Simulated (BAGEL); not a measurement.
# BH2BrF− (SMILES F[BH2-]Br) at RI-MP2/def2-SVPD (density fitting with qzvpp-jkfit)

Aim: the energy change on altering one bond length of BH2BrF− at RI-MP2/def2-SVPD (density fitting with qzvpp-jkfit), from 2 runs. 

The results are computed with BAGEL 1.2.2.

6 further runs of the same task are left out: 5 that didn't finish, 1 set aside as unsound or not needed.

### 1 The molecule

BH2BrF−: 5 atoms, total charge -1, spin state singlet. SMILES: `F[BH2-]Br`. The coordinates come from a GFN2-xTB relaxation.

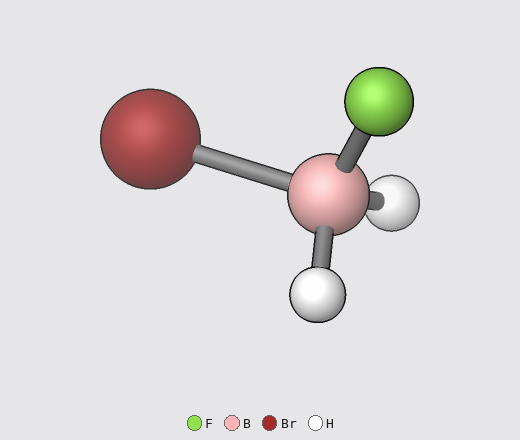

Viewed from a chosen angle; fluorine green, boron pink, bromine red, hydrogen white.

### 2 The energy at RI-MP2/def2-SVPD (density fitting with qzvpp-jkfit)

File mp2.json:

```json
{ "bagel": [

{
  "title": "molecule",
  "basis": "def2-svpd.json",
  "df_basis": "qzvpp-jkfit",
  "angstrom": true,
  "geometry": [
    { "atom": "F", "xyz": [      -0.683800,      -0.270840,       1.225160 ] },
    { "atom": "B", "xyz": [      -0.162710,       0.075960,      -0.027450 ] },
    { "atom": "Br", "xyz": [       1.752980,      -0.621580,      -0.142400 ] },
    { "atom": "H", "xyz": [      -0.113890,       1.281320,      -0.144390 ] },
    { "atom": "H", "xyz": [      -0.792580,      -0.464860,      -0.910920 ] }
  ]
},

{ "title": "hf", "charge": -1 },

{ "title": "mp2", "charge": -1, "ncore": 11 }

]}
```

The basis set def2-SVPD is read from a file made from the Basis Set Exchange's data (not shown).

Launch:

```sh
BAGEL_NUM_THREADS=1 BAGEL mp2.json > mp2.out
```

What it wrote:

```text
* using 1 threads per process

  ===============================================================
  ===============================================================

  *** Geometry ***

  { "atom" : "F", "xyz" : [     -1.292195,     -0.511813,      2.315217 ] },
  { "atom" : "B", "xyz" : [     -0.307477,      0.143544,     -0.051873 ] },
  { "atom" : "Br", "xyz" : [      3.312652,     -1.174616,     -0.269097 ] },
  { "atom" : "H", "xyz" : [     -0.215221,      2.421344,     -0.272858 ] },
  { "atom" : "H", "xyz" : [     -1.497759,     -0.878458,     -1.721389 ] },

  Number of auxiliary basis functions:      454

  Since a DF basis is specified, we compute 2- and 3-index integrals:
    o Being stored without compression. Storage requirement is 0.036 GB

  Number of basis functions:      100
  Number of electrons      :       51

    * METHOD: MOLECULE                             0.34

  *** RHF ***

  === Nuclear Repulsion ===
   144.5103027605

      * DIIS with orbital gradients will be used.

  === RHF iteration (def2-svpd.json) ===
      0      -2697.18669213          0.01952170           0.12
      1      -2697.32838128          0.01410078           0.11
      2      -2697.41657182          0.00144231           0.10
      3      -2697.41794978          0.00049275           0.10
      4      -2697.41808149          0.00010289           0.10
      5      -2697.41809134          0.00002851           0.10
      6      -2697.41809232          0.00000960           0.10
      7      -2697.41809241          0.00000249           0.09
      8      -2697.41809242          0.00000099           0.10
      9      -2697.41809242          0.00000032           0.10
     10      -2697.41809242          0.00000008           0.10
     11      -2697.41809242          0.00000003           0.10
     12      -2697.41809242          0.00000001           0.10
     13      -2697.41809242          0.00000000           0.10
    * SCF iteration converged.

    * Permanent dipole moment:
           (   -0.902906,     0.293757,     0.132763) a.u.

    * METHOD: HF                                   1.72

  *** RHF ***

  === Nuclear Repulsion ===
   144.5103027605

      * DIIS with orbital gradients will be used.

  === RHF iteration (def2-svpd.json) ===
      0      -2697.41809242          0.00000000           0.09
    * SCF iteration converged.

    * Permanent dipole moment:
           (   -0.902907,     0.293757,     0.132763) a.u.

  === DF-MP2 calculation ===

    * freezing 11 orbitals
    * 3-index integral transformation done
    * assembly done

      MP2 correlation energy:   -0.5502909548      0.07

      MP2 total energy:       -2697.9683833735

    * METHOD: MP2                                  0.30

  ===============================================================
```

Run time: 2.7 s. Hardware: 1 thread of Intel Xeon Platinum 8259CL at 2.50GHz (Skylake/Cascade Lake), shared host; peak memory 0.13 GiB.

### 3 The distorted shape at the same level

File job.json:

```json
{ "bagel": [

{
  "title": "molecule",
  "basis": "def2-svpd.json",
  "df_basis": "qzvpp-jkfit",
  "angstrom": true,
  "geometry": [
    { "atom": "F", "xyz": [   -0.368862,   -0.000427,    1.666900 ] },
    { "atom": "B", "xyz": [    0.152228,    0.346373,    0.414290 ] },
    { "atom": "Br", "xyz": [    2.067918,   -0.351167,    0.299340 ] },
    { "atom": "H", "xyz": [    0.201048,    1.551733,    0.297350 ] },
    { "atom": "H", "xyz": [   -0.792580,   -0.464860,   -0.910920 ] }
  ]
},
{
  "title": "hf",
  "charge": -1
},
{
  "title": "mp2",
  "charge": -1,
  "ncore": 11
}

]}
```

The basis set def2-SVPD is read from a file made from the Basis Set Exchange's data (not shown).

Launch:

```sh
BAGEL_NUM_THREADS=1 BAGEL job.json > job.out
```

What it wrote:

```text
* using 1 threads per process

  ===============================================================
  ===============================================================

  *** Geometry ***

  { "atom" : "F", "xyz" : [     -0.697048,     -0.000807,      3.149984 ] },
  { "atom" : "B", "xyz" : [      0.287669,      0.654550,      0.782895 ] },
  { "atom" : "Br", "xyz" : [      3.907799,     -0.663609,      0.565671 ] },
  { "atom" : "H", "xyz" : [      0.379926,      2.932350,      0.561910 ] },
  { "atom" : "H", "xyz" : [     -1.497759,     -0.878458,     -1.721389 ] },

  Number of auxiliary basis functions:      454

  Since a DF basis is specified, we compute 2- and 3-index integrals:
    o Being stored without compression. Storage requirement is 0.036 GB

  Number of basis functions:      100
  Number of electrons      :       51

    * METHOD: MOLECULE                             0.32

  *** RHF ***

  === Nuclear Repulsion ===
   142.3117959245

      * DIIS with orbital gradients will be used.

  === RHF iteration (def2-svpd.json) ===
      0      -2697.12494558          0.01925747           0.11
      1      -2697.26696204          0.01437056           0.11
      2      -2697.36055622          0.00155974           0.10
      3      -2697.36252829          0.00054252           0.10
      4      -2697.36272474          0.00014109           0.12
      5      -2697.36274899          0.00003958           0.11
      6      -2697.36275165          0.00001077           0.11
      7      -2697.36275182          0.00000294           0.10
      8      -2697.36275183          0.00000129           0.10
      9      -2697.36275183          0.00000040           0.10
     10      -2697.36275183          0.00000011           0.10
     11      -2697.36275183          0.00000004           0.10
     12      -2697.36275183          0.00000001           0.10
     13      -2697.36275183          0.00000000           0.10
    * SCF iteration converged.

    * Permanent dipole moment:
           (   -1.556855,    -0.002615,    -0.482322) a.u.

    * METHOD: HF                                   1.82

  *** RHF ***

  === Nuclear Repulsion ===
   142.3117959245

      * DIIS with orbital gradients will be used.

  === RHF iteration (def2-svpd.json) ===
      0      -2697.36275183          0.00000000           0.11
    * SCF iteration converged.

    * Permanent dipole moment:
           (   -1.556855,    -0.002615,    -0.482322) a.u.

  === DF-MP2 calculation ===

    * freezing 11 orbitals
    * 3-index integral transformation done
    * assembly done

      MP2 correlation energy:   -0.5522111289      0.07

      MP2 total energy:       -2697.9149629631

    * METHOD: MP2                                  0.33

  ===============================================================
```

Wall time 2.7 s (1 thread of Intel Xeon Platinum 8259CL at 2.50GHz (Skylake/Cascade Lake), shared host); peak memory 0.13 GiB.

### 4 Outcome

At RI-MP2/def2-SVPD (density fitting with qzvpp-jkfit), 11 core orbitals frozen:

| quantity | value |
| --- | --- |
| first shape: total energy | -2697.96838 Eh |
| first shape: correlation energy (11 core orbitals frozen) | -550.3 mEh |
| distorted shape: total energy | -2697.91496 Eh |
| distorted shape: correlation energy (11 core orbitals frozen) | -552.2 mEh |
| energy change with the B2–H5 bond stretched from 1.212 to 1.819 Å | 1.454 eV |

What this shows: With the B2–H5 bond stretched from 1.212 to 1.819 Å the energy rises by 1.45 eV (34 kcal/mol). The first shape isn't relaxed at this level, so the change isn't measured from a minimum.
